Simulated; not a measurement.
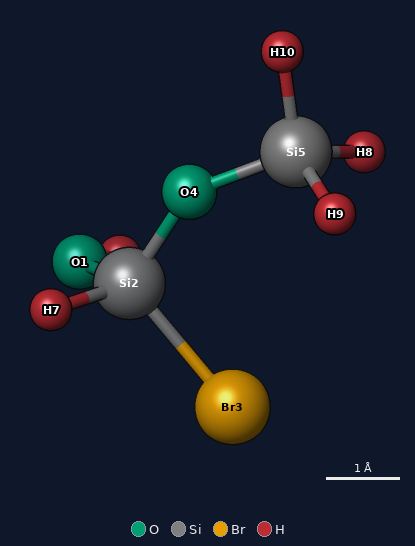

**Figure 1.** The input geometry of the first run (ball-and-stick view, seen at a tilt; atoms are numbered from 1 in the order of the input).

**Two runs on Si2H5BrO2**

System: Si2H5BrO2, SMILES O[SiH](Br)O[SiH3].
Method of the first run: RKS SPW92/def2-TZVPP.

The geometry comes from this level: PBE0-D4/def2-TZVP. Text and figures count atoms from 1; the logs count them from 0 in places.

## Input file, the first run
```yaml
crystal:
  periodic: [false, false, false]
  atoms:
    - {symbol: O, position_ang: [-0.307638, 0.006453, 2.457376]}
    - {symbol: Si, position_ang: [-0.865615, 0.333840, 0.968709]}
    - {symbol: Br, position_ang: [-0.411056, 2.449417, 0.438963]}
    - {symbol: O, position_ang: [-0.196780, -0.604512, -0.163980]}
    - {symbol: Si, position_ang: [0.699084, -0.638268, -1.543278]}
    - {symbol: H, position_ang: [0.591389, 0.249151, 2.685099]}
    - {symbol: H, position_ang: [-2.319730, 0.138789, 1.008653]}
    - {symbol: H, position_ang: [2.067090, -0.131065, -1.269467]}
    - {symbol: H, position_ang: [0.058468, 0.194688, -2.590200]}
    - {symbol: H, position_ang: [0.767885, -2.049692, -1.988874]}
basis:
  gaussian: {orbitals: def2-TZVPP}
hamiltonian: {xc: lda}
output: {orbitals: {seedname: orbitals}}
```

Hardware: 4 CPU threads, shared host.

## Output (the first run)
```
Functional definition: SPW92
  exchange = slater_x
  correlation = pw_c
1549 factors; their error is unknown
mean field evaluation 1: about -89782.8174 eV, gradient 8.7e1 eV
mean field evaluation 2: about -89716.5708 eV, gradient 2.0e2 eV
mean field evaluation 4: about -89794.5731 eV, gradient 1.1e1 eV
mean field evaluation 8: about -89794.8007 eV, gradient 3.3e-1 eV
mean field evaluation 16: about -89794.7427 eV, gradient 4.7e-4 eV
mean field -89794.74265419 eV, -3299.8959274790 hartree, gradient 2.3e-5 eV, S^2 0.000000; 0 other end points of the search recorded, 0 dependent functions left out
reference -89794.74269755 eV, -3299.8959290723 hartree; 42, 42 occupied and 222, 222 virtual orbitals, 1549 factors
Total energy: -89794.74269755 eV, -3299.8959290723 hartree
```

The input of the second run differs as follows (lines with − go, lines with + come):
```diff
-hamiltonian: {xc: lda}
+hamiltonian: {xc: hse06, dispersion: d4}
```

Predict how the results change.

The total energies belong to different models, so their difference says nothing on which is more stable or more accurate. The HOMO goes from −7.42 to −8.20 eV. The LUMO goes from −1.15 to −0.38 eV.

## Output (the second run)
```
Functional definition: HSE06
  parameter a = 0.25
  parameter omega = 0.11/bohr
  exchange = pbe_x - a*pbe_x_sr(omega) + a*exact_x_sr(omega)
  correlation = pbe_c
1592 factors; their error is unknown
117 factors; integrals over basis functions are off by at most 7.8e-7 eV
mean field evaluation 1: about -89956.3730 eV, gradient 7.3e1 eV
mean field evaluation 2: about -89935.9828 eV, gradient 1.3e2 eV
mean field evaluation 4: about -89964.5531 eV, gradient 5.5e0 eV
mean field evaluation 8: about -89965.0734 eV, gradient 4.3e-1 eV
mean field evaluation 16: about -89965.0736 eV, gradient 4.6e-5 eV
mean field -89965.07359213 eV, -3306.1554739935 hartree, gradient 4.6e-5 eV, S^2 0.000000; 0 other end points of the search recorded, 0 dependent functions left out
reference -89965.07363861 eV, -3306.1554757017 hartree; 42, 42 occupied and 222, 222 virtual orbitals, 1592 factors
Total energy: -89965.29556890 eV, -3306.1636314897 hartree
```

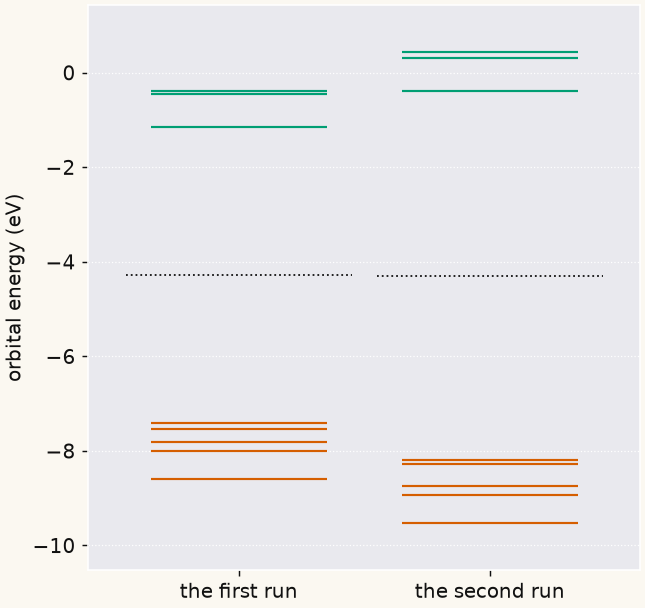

**Figure 2.** The five highest filled and three lowest empty orbital energies of the two runs; the dotted lines part filled from empty levels. The HOMO–LUMO gap is 6.27 eV in the first run and 7.82 eV in the second run.

## The two runs side by side

```csv
quantity,the first run,the second run
outcome,converged,converged
total energy (hartree),−3299.895929,−3306.163631
HOMO (eV),−7.42,−8.20
LUMO (eV),−1.15,−0.38
basis functions,264,264
wall time (shared host),1.4 s,3.1 s
```
